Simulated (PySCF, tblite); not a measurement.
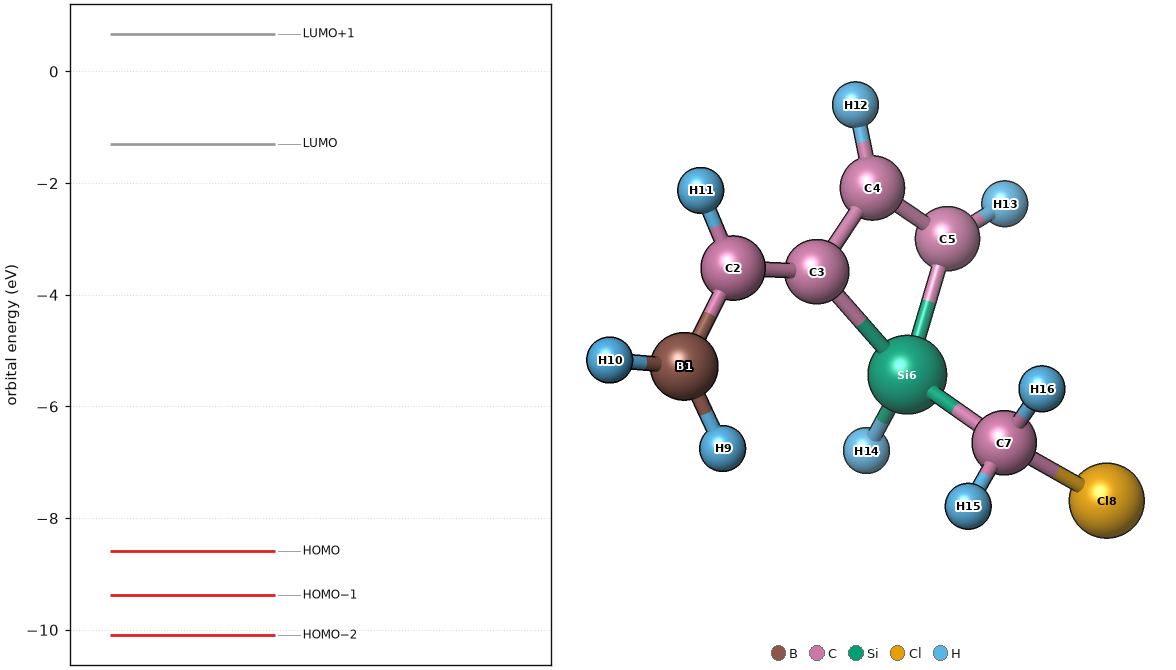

C₅H₈BClSi, SMILES B/C=C1/C=C[Si@H]1CCl. Kohn-Sham orbital energies near the frontier, CAM-B3LYP/def2-SVPD in PySCF, at a GFN2-xTB geometry (a minimum by its frequencies), isolated molecule; empty levels in grey, levels within 0.03 eV side by side.

**Where do the frontier orbitals lie?**

HOMO at −8.59 eV, LUMO at −1.30 eV, 7.30 eV apart.

**On which atoms do HOMO and LUMO mostly sit?**

HOMO: C2 28 %, C5 20 %, C3 19 %. LUMO: B1 26 %, C5 18 %, C3 18 % (Löwdin shares).

**List the levels with the atoms that carry most of them (a dash for levels above zero or within 0.03 eV of another, where shares mean little).**

```csv
orbital,energy (eV),Löwdin shares
LUMO+1,0.67,–
LUMO,−1.30,"B1 26 %, C5 18 %, C3 18 %"
HOMO,−8.59,"C2 28 %, C5 20 %, C3 19 %"
HOMO−1,−9.38,"Cl8 38 %, C3 14 %, C7 13 %"
HOMO−2,−10.10,"Cl8 49 %, C7 11 %, C3 7 %"
```

Caveats: the tight-binding geometry is rougher than a DFT one and adds to the error; one conformer of a flexible molecule; empty levels above zero depend strongly on the basis.

Wall time with 16 atoms in the input: TDDFT CAM-B3LYP/def2-SVPD in PySCF, 56 s, on one thread of AMD EPYC 7B13. The hosts were shared, so the times are rough.
